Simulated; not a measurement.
Geometry relaxation of CH$_{6}$BNSi (part 2 of 2)

Continued. System: CH$_{6}$BNSi, SMILES NC1B[SiH2]1. Method: RHF/STO-3G. It belongs to a series of runs on one base structure; here: end point A relaxed.

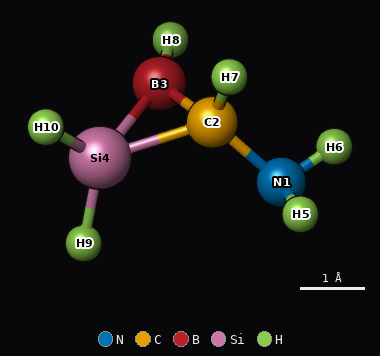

Fig. 1: The geometry at step 6 of the log (ball-and-stick view, seen at a tilt; atoms are numbered from 1 in the order of the input).

Trajectory as extended XYZ (Å, eV, eV/Å), 11 frames, from step=1 to step=11
```
10
Properties=species:S:1:pos:R:3:forces:R:3 step=1 energy=-11005.26360
N    -0.4462    1.3792    0.0274   -2.6241   6.3245  -0.1262
C     0.3116    0.2567    0.3406    3.4214  -1.0624   4.8113
B    -0.5982   -0.9788    0.7454    3.4752  -0.0917  -4.2961
Si    0.5245   -0.8754   -1.0184   -4.4362  -3.5870   0.6499
H     0.1199    2.0898   -0.5172   -0.6801  -0.9351   0.7481
H    -0.7522    1.9061    0.9143    0.6677  -1.1609  -1.7387
H     1.2466    0.4533    0.9614   -1.5056  -0.4166  -0.7736
H    -1.2416   -1.5169    1.5122   -0.4216   0.2918   0.6247
H    -0.5657   -0.8347   -2.0312    1.9772   0.0927   0.6476
H     1.4844   -1.9305   -0.9316    0.1260   0.5447  -0.5470
10
Properties=species:S:1:pos:R:3:forces:R:3 step=2 energy=-11006.82862
N    -0.4702    1.4396    0.0346   -0.7473   0.9703  -0.0514
C     0.3256    0.2711    0.3840    1.1372  -0.4912   0.0804
B    -0.5252   -1.0162    0.6994   -0.1440  -0.4768  -0.1422
Si    0.3909   -1.0047   -0.9449   -0.8415  -1.2602   0.3867
H     0.1046    2.1121   -0.4988    0.0381  -0.0011   0.1649
H    -0.7502    1.9306    0.8979    0.0371   0.1319  -0.0241
H     1.2354    0.4434    0.9721   -0.3633   0.0509  -0.0625
H    -1.2277   -1.4780    1.4984    0.1735   0.3986   0.0661
H    -0.5019   -0.8320   -2.0610    0.8913   0.0346   0.0795
H     1.5018   -1.9171   -0.9788   -0.1812   0.6430  -0.4972
10
Properties=species:S:1:pos:R:3:forces:R:3 step=3 energy=-11006.98449
N    -0.4966    1.4381    0.0470   -0.1037  -0.1466  -0.1711
C     0.3095    0.2282    0.3494   -0.4385  -0.5278  -0.2057
B    -0.5782   -1.0249    0.7509   -0.1709   0.0675   0.7985
Si    0.2876   -1.1559   -0.8968    1.2381   0.5340  -1.5021
H     0.0934    2.1003   -0.4779    0.0966   0.1114  -0.0403
H    -0.7219    1.9271    0.9261    0.0571   0.0367   0.1704
H     1.2048    0.4015    0.9384    0.0987  -0.0164   0.0508
H    -1.2597   -1.3514    1.6406    0.1760   0.0563  -0.3929
H    -0.3423   -0.8104   -2.1651    0.2467  -0.4353   0.9429
H     1.5866   -1.8038   -1.1097   -1.2000   0.3202   0.3495
10
Properties=species:S:1:pos:R:3:forces:R:3 step=4 energy=-11006.86751 accepted=F
N    -0.5613    1.4833    0.0167    1.4758   0.1619   0.2291
C     0.2610    0.2861    0.2848   -0.1078  -2.1347   0.6218
B    -0.5132   -0.9961    0.7526   -0.4726  -0.2483  -0.5394
Si    0.3307   -1.1104   -0.9185   -0.0073  -0.1446  -0.2154
H     0.2029    2.0784   -0.3447   -0.7433   1.2836  -0.3330
H    -0.7543    1.8774    0.9577   -0.1960   0.3231  -0.1290
H     1.1622    0.3941    0.8815    0.1372   0.6909  -0.0564
H    -1.2274   -1.3192    1.5912   -0.0480  -0.0476   0.2690
H    -0.3692   -0.9152   -2.1428   -0.0571  -0.1924   0.1309
H     1.5517   -1.8296   -1.0755    0.0191   0.3082   0.0225
10
Properties=species:S:1:pos:R:3:forces:R:3 step=5 energy=-11007.08983
N    -0.4981    1.4631    0.0399    0.0225   0.0086   0.0940
C     0.2895    0.2380    0.3384    0.0168  -0.0057  -0.1784
B    -0.5598   -1.0299    0.7407   -0.0110  -0.0837  -0.0164
Si    0.3216   -1.1213   -0.9170   -0.0258   0.1301  -0.0340
H     0.1236    2.1333   -0.4443   -0.0018  -0.0122   0.0192
H    -0.7228    1.9270    0.9371    0.0068   0.0187  -0.0094
H     1.1935    0.3992    0.9238   -0.0122   0.0176   0.0101
H    -1.2496   -1.3714    1.6023   -0.0099   0.0131  -0.0213
H    -0.3724   -0.8849   -2.1381    0.0426  -0.0884   0.1132
H     1.5577   -1.8044   -1.0799   -0.0281   0.0018   0.0231
10
Properties=species:S:1:pos:R:3:forces:R:3 step=6 energy=-11007.09396
N    -0.5011    1.4731    0.0504    0.0596  -0.0065   0.0069
C     0.2876    0.2431    0.3255   -0.0883   0.0158   0.0035
B    -0.5582   -1.0276    0.7313    0.0421  -0.0645   0.0078
Si    0.3272   -1.1209   -0.9215   -0.0565   0.0436   0.0298
H     0.1222    2.1446   -0.4288   -0.0073   0.0423  -0.0128
H    -0.7141    1.9278    0.9551    0.0066  -0.0123   0.0015
H     1.1904    0.4014    0.9135    0.0226  -0.0131  -0.0206
H    -1.2548   -1.3643    1.5884   -0.0268   0.0170  -0.0033
H    -0.3777   -0.9236   -2.1380    0.0036  -0.0232  -0.0150
H     1.5617   -1.8047   -1.0730    0.0445   0.0010   0.0023
10
Properties=species:S:1:pos:R:3:forces:R:3 step=7 energy=-11007.09690
N    -0.5007    1.4866    0.0571    0.0511  -0.0421   0.0784
C     0.2729    0.2436    0.3136    0.0280   0.0547   0.0746
B    -0.5567   -1.0346    0.7300    0.0100   0.0323   0.0680
Si    0.3260   -1.1262   -0.9225    0.0203  -0.0228   0.0259
H     0.1317    2.1557   -0.4134   -0.0052   0.0486  -0.0143
H    -0.7021    1.9295    0.9711   -0.0024  -0.0009  -0.0359
H     1.1925    0.3878    0.8850   -0.1094  -0.0271  -0.0539
H    -1.2730   -1.3569    1.5775    0.0039   0.0017  -0.0315
H    -0.3911   -0.9656   -2.1354   -0.0045  -0.0320  -0.0688
H     1.5835   -1.7711   -1.0601    0.0082  -0.0125  -0.0426
10
Properties=species:S:1:pos:R:3:forces:R:3 step=8 energy=-11007.09874
N    -0.4993    1.4976    0.0659    0.0536  -0.0249   0.0193
C     0.2656    0.2466    0.3061    0.0061   0.0640   0.0766
B    -0.5536   -1.0352    0.7301   -0.0150   0.0589   0.0433
Si    0.3272   -1.1298   -0.9232    0.0466  -0.0685  -0.0173
H     0.1339    2.1704   -0.4002   -0.0163  -0.0077   0.0084
H    -0.6955    1.9317    0.9846   -0.0081  -0.0002  -0.0106
H     1.1897    0.3806    0.8718   -0.0682  -0.0231  -0.0488
H    -1.2843   -1.3492    1.5684    0.0161  -0.0043  -0.0245
H    -0.3947   -1.0053   -2.1391   -0.0010  -0.0053  -0.0220
H     1.5941   -1.7585   -1.0613   -0.0138   0.0110  -0.0245
10
Properties=species:S:1:pos:R:3:forces:R:3 step=9 energy=-11007.09944
N    -0.4974    1.5048    0.0700    0.0363  -0.0160   0.0069
C     0.2596    0.2487    0.3016   -0.0241   0.0258   0.0260
B    -0.5536   -1.0331    0.7315    0.0199   0.0311   0.0096
Si    0.3279   -1.1343   -0.9222    0.0124  -0.0413  -0.0385
H     0.1401    2.1783   -0.3885   -0.0090  -0.0001   0.0010
H    -0.6952    1.9324    0.9913   -0.0060  -0.0014  -0.0040
H     1.1878    0.3738    0.8606   -0.0234  -0.0054  -0.0104
H    -1.2914   -1.3441    1.5638    0.0000  -0.0043  -0.0078
H    -0.3972   -1.0320   -2.1396    0.0029   0.0081   0.0174
H     1.6025   -1.7457   -1.0656   -0.0088   0.0036   0.0000
10
Properties=species:S:1:pos:R:3:forces:R:3 step=10 energy=-11007.09937 accepted=F
N    -0.4957    1.5075    0.0683    0.0003   0.0206  -0.0109
C     0.2562    0.2503    0.3003    0.0414  -0.0360   0.0251
B    -0.5493   -1.0332    0.7344   -0.0685   0.0003  -0.0181
Si    0.3283   -1.1361   -0.9216    0.0161  -0.0037   0.0029
H     0.1452    2.1806   -0.3860   -0.0116  -0.0035   0.0047
H    -0.6987    1.9340    0.9888   -0.0020  -0.0009   0.0024
H     1.1839    0.3721    0.8603    0.0052   0.0077  -0.0078
H    -1.2904   -1.3482    1.5627    0.0224   0.0095  -0.0019
H    -0.3992   -1.0318   -2.1369   -0.0093  -0.0095   0.0090
H     1.6028   -1.7465   -1.0674    0.0062   0.0154  -0.0055
10
Properties=species:S:1:pos:R:3:forces:R:3 step=11 energy=-11007.09959
N    -0.4958    1.5054    0.0694    0.0019   0.0049  -0.0010
C     0.2587    0.2489    0.3014   -0.0027   0.0053   0.0024
B    -0.5527   -1.0324    0.7322    0.0010   0.0001   0.0041
Si    0.3285   -1.1360   -0.9218    0.0052  -0.0029  -0.0045
H     0.1419    2.1795   -0.3878   -0.0012  -0.0042   0.0031
H    -0.6971    1.9326    0.9901   -0.0013  -0.0016  -0.0028
H     1.1863    0.3726    0.8608   -0.0014  -0.0031  -0.0014
H    -1.2914   -1.3451    1.5631    0.0006   0.0012  -0.0033
H    -0.3990   -1.0319   -2.1372   -0.0007   0.0006   0.0053
H     1.6037   -1.7449   -1.0672   -0.0015  -0.0004  -0.0018
```

The run was set up as follows.

Input file
```yaml
crystal:
  periodic: [false, false, false]
  atoms:
    - { symbol: "N", position_ang: [-0.4462, 1.3792, 0.0274] }
    - { symbol: C, position_ang: [0.3116, 0.2567, 0.3406] }
    - { symbol: B, position_ang: [-0.5982, -0.9788, 0.7454] }
    - { symbol: Si, position_ang: [0.5245, -0.8754, -1.0184] }
    - { symbol: H, position_ang: [0.1199, 2.0898, -0.5172] }
    - { symbol: H, position_ang: [-0.7522, 1.9061, 0.9143] }
    - { symbol: H, position_ang: [1.2466, 0.4533, 0.9614] }
    - { symbol: H, position_ang: [-1.2416, -1.5169, 1.5122] }
    - { symbol: H, position_ang: [-0.5657, -0.8347, -2.0312] }
    - { symbol: H, position_ang: [1.4844, -1.9305, -0.9316] }
basis:
  gaussian: { orbitals: STO-3G }
hamiltonian:
  xc: hf
relax:
  f_tol: 0.015
  max_steps: 40
```

Command:
```bash
dft run input.yaml --threads 1 --pin off --max-ram 2048MiB --backend cpu --events-out ev --progress --plain --runs-dir out
```

Summary

- outcome: converged
- total energy: −11007.0996 eV
- mean-field energy: −11007.0996 eV
- largest force (length of the vector) at the end: 0.007 eV/Å
- hardware: 1 thread of Arm Neoverse V1, 24 GiB of memory available, shared host
- wall time: 12 s
- peak memory: 0.12 GiB
